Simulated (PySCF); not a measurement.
# C4H8O3: NMR shielding calculation

C4H8O3, SMILES COC(C=O)OC, computed with GIAO PBE/pcSseg-1 NMR shielding, non-relativistic, gas phase (PySCF 2.14.0).

The geometry comes from this level: GFN2-xTB, MD frame at 3066 fs, 600 K. Figures and captions count atoms from 1; the log counts them from 0 in places.

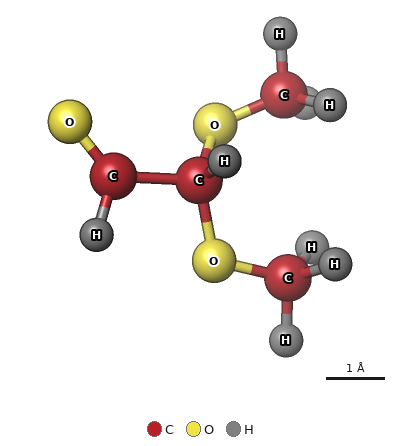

**Figure 1.** The structure as given in the input (ball-and-stick view, seen at a tilt). Bond lengths as drawn: C–C 1.53 Å, C–H 1.08 to 1.16 Å and C–O 1.23 to 1.46 Å.

The input:
```
{"job": {"kind": "nmr", "xc": "PBE", "basis": "pcSseg-1", "pop": false}, "charge": 0, "multiplicity": 1}
C     -1.080587    -0.549842    -0.901400
O     -1.322713     0.626089    -0.325448
C     -0.329576     1.478915     0.201279
C     -0.911325     2.893379     0.252098
O     -1.635213     3.500664    -0.529302
O      0.216534     1.249262     1.530883
C      0.738308    -0.007905     1.748633
H     -1.577088    -1.386431    -0.428360
H     -1.497045    -0.542884    -1.892684
H     -0.022551    -0.805335    -1.172612
H      0.454724     1.570717    -0.546449
H     -0.360696     3.429513     1.077497
H      1.644726    -0.310069     1.088336
H      0.083053    -0.881711     1.550200
H      0.964796    -0.041249     2.858565
```

The first line tells a small driver script what to run in PySCF; the rest is the geometry in Å.

Run on 1 CPU thread, shared host.

Launched with:
```bash
OMP_NUM_THREADS=1 python <driver script> task.json out
```

The program's output:
```
coarse grid: 12568 points
cycle   1  E = -382.0211799053  dE =  9.072e-01  |g| = 1.114e+00  |ddm| = 3.321e+00
cycle   2  E = -380.5663074945  dE =  1.455e+00  |g| = 2.859e+00  |ddm| = 4.197e+00
cycle   3  E = -382.2048491413  dE = -1.639e+00  |g| = 4.875e-01  |ddm| = 3.615e+00
cycle   4  E = -382.2463610375  dE = -4.151e-02  |g| = 2.236e-01  |ddm| = 5.562e-01
cycle   5  E = -382.2546963984  dE = -8.335e-03  |g| = 5.723e-02  |ddm| = 1.716e-01
cycle   6  E = -382.2553189080  dE = -6.225e-04  |g| = 2.006e-02  |ddm| = 5.665e-02
cycle   7  E = -382.2553926358  dE = -7.373e-05  |g| = 7.859e-03  |ddm| = 1.923e-02
cycle   8  E = -382.2554034065  dE = -1.077e-05  |g| = 1.992e-03  |ddm| = 6.241e-03
cycle   9  E = -382.2554041525  dE = -7.460e-07  |g| = 5.970e-04  |ddm| = 2.112e-03
final grid: 121432 points
cycle  10  E = -382.3537787870  dE =  2.981e-05  |g| = 2.552e-02  |ddm| = 2.982e-02
cycle  11  E = -382.3530971917  dE =  6.816e-04  |g| = 6.512e-02  |ddm| = 5.521e-02
cycle  12  E = -382.3538677579  dE = -7.706e-04  |g| = 1.241e-02  |ddm| = 4.732e-02
cycle  13  E = -382.3538968769  dE = -2.912e-05  |g| = 1.310e-03  |ddm| = 8.559e-03
cycle  14  E = -382.3538972004  dE = -3.235e-07  |g| = 4.400e-04  |ddm| = 1.404e-03
cycle  15  E = -382.3538972375  dE = -3.703e-08  |g| = 1.627e-04  |ddm| = 4.631e-04
cycle  16  E = -382.3538972424  dE = -4.902e-09  |g| = 3.782e-05  |ddm| = 1.548e-04
cycle  17  E = -382.3538972426  dE = -2.714e-10  |g| = 1.074e-05  |ddm| = 3.513e-05
```

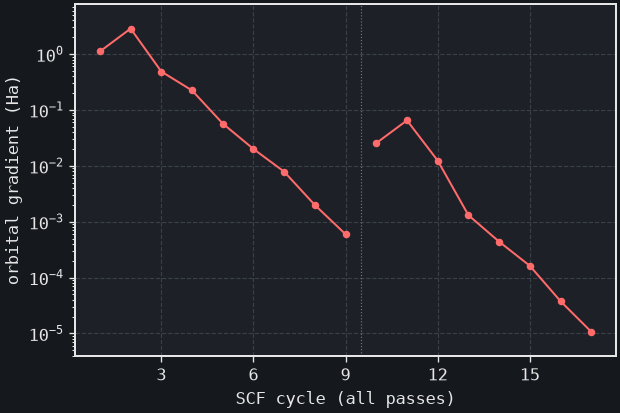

**Figure 2.** Convergence of the self-consistent field: orbital gradient against the SCF cycle. The dotted line marks the change from a coarse to the final integration grid. The first 9 cycles use a coarse grid, the final grid takes over at cycle 10, and the field converges after 17 cycles in all.

```
converged SCF energy = -382.3538972426

GIAO shielding tensors (ppm)
atom      isotropic    diamagn.    paramagn.     s11        s22        s33       span
  0 C      129.790     245.360    -115.570     98.953    101.647    188.771     89.819
  1 O      270.858     394.522    -123.664    175.412    281.662    355.499    180.087
  2 C       65.003     246.432    -181.429     37.940     72.567     84.503     46.563
  3 C      -31.319     244.971    -276.290   -110.954    -49.511     66.508    177.463
  4 O     -405.797     394.657    -800.453  -1102.829   -469.427    354.867   1457.696
  5 O      228.491     394.433    -165.942    130.764    226.201    328.508    197.744
  6 C      120.380     246.756    -126.376     88.488    101.535    171.117     82.629
  7 H       27.749      30.582      -2.833     23.711     25.164     34.373     10.662
  8 H       27.994      29.898      -1.904     23.128     25.912     34.942     11.814
  9 H       27.586      31.391      -3.806     23.639     26.407     32.710      9.071
 10 H       27.045      32.475      -5.430     21.641     29.220     30.274      8.633
 11 H       21.481      25.178      -3.697     19.008     20.082     25.353      6.344
 12 H       26.661      29.190      -2.530     23.503     24.799     31.680      8.177
 13 H       27.282      31.672      -4.390     24.108     26.200     31.540      7.432
 14 H       26.417      27.098      -0.681     22.507     24.429     32.314      9.807
```

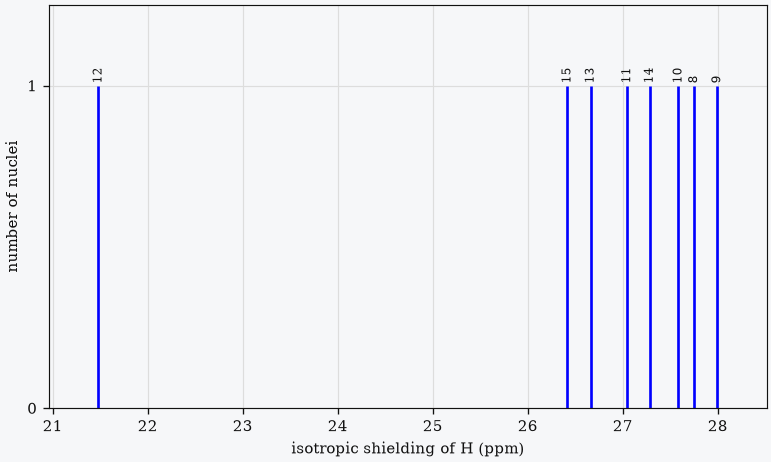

**Figure 3.** Isotropic shieldings of the hydrogen nuclei in this fixed geometry, labelled by atom number; shielding grows to the right, so chemical shift grows to the left. The least shielded is H12 (21.5 ppm), the most shielded H9 (28.0 ppm).

Key numbers:

- outcome: converged
- total energy: −382.353897 hartree
- HOMO: −5.95 eV
- LUMO: −2.48 eV
- dipole moment: 3.77 D
- isotropic shielding, C: −31.3 to 129.8 ppm
- isotropic shielding, O: −405.8 to 270.9 ppm
- isotropic shielding, H: 21.5 to 28.0 ppm
- wall time: 27 s
- peak memory: 0.54 GiB

Hardware: one thread of AMD EPYC 7B13. The machine was shared with other jobs.
